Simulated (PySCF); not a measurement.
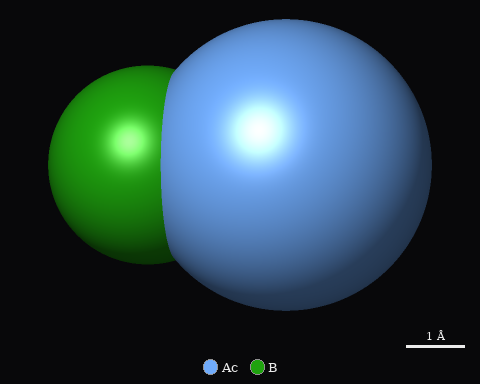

A diatomic species, drawn at its MP2/ANO-RCC-VDZP (UHF) bond length. State: neutral, quintet. Singly occupied orbitals: π↑↑ σ↑↑. Program: PySCF 2.14.0; spin-free X2C-1e, Gaussian nucleus.

Give the equilibrium distance, the harmonic wavenumber and the dissociation energy to ground-configuration atoms with MP2/ANO-RCC-VDZP (UHF); SCS-MP2/ANO-RCC-VDZP (UHF).

The species is AcB.

| level | r_e (Å) | ω_e (cm⁻¹) | D_e (eV) |
| --- | --- | --- | --- |
| MP2/ANO-RCC-VDZP (UHF) | 2.429 | 555 | 2.17 |
| SCS-MP2/ANO-RCC-VDZP (UHF) | 2.432 | 551 | 1.65 |
